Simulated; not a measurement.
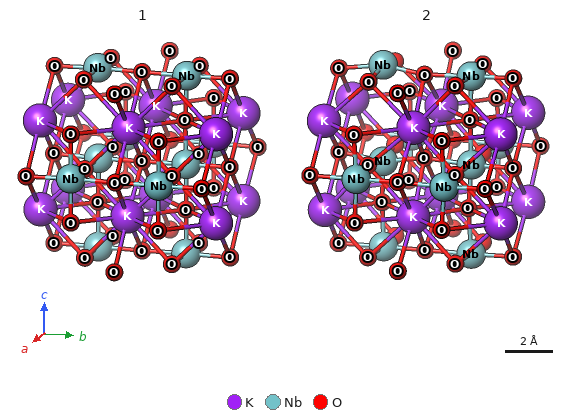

Two geometries of a defect cell of composition K27Nb27O80, drawn at one scale. One is the start of a relaxation, the other its converged end. The picture is a ball-and-stick view of the atoms within 5.8 Å of the atom that moves most (axes of the cell of the calculation (origin shifted)), seen slightly off an axis.

Level of theory: DFT, PBEsol, PAW, plane waves. (plane-wave cutoff 420 eV; k-point mesh 1 × 1 × 1; mesh shifted by (0.25, 0.25, 0.25); no spin polarisation; atoms relaxed in a fixed cell; force threshold 0.03 eV/Å; at most 80 steps)

Q: Which geometry has the lower energy?

A: Structure 2 is the relaxed one. The largest move is that of an O atom, 0.18 Å roughly along [0 −1 2]. Largest moves by element: O 0.18 Å, Nb 0.14 Å, K 0.10 Å. The cell doesn't change. Among the contacts that change: K–O 2.770 → 2.979 Å, K–O 2.794 → 2.964 Å, K–O 2.811 → 2.978 Å, K–Nb 3.448 → 3.605 Å. Bond angles that change, for instance: O–Nb–O 179.0° → 162.8°, O–Nb–O 177.6° → 162.0°, Nb–O–Nb 179.3° → 165.7°. After 10 accepted moves (11 points after the start) the energy has fallen by 2.424 eV per cell of the calculation. Largest force component: 3 eV/Å at the start, 0.019 eV/Å at the end. The line search rejected the trial step at point 10 of the run.

The PBEsol relaxation behind this (134 atoms in its input) took 35 s on one NVIDIA H100 GPU, with 4 threads of AMD EPYC 7R13. The command was `dft run in.yaml --threads 4 --pin off --max-ram 42750MiB --runs-dir r --events-out ev --progress --plain --backend cuda --devices 0, --max-vram 37GiB`. The host was shared with other jobs. The program was a development build.
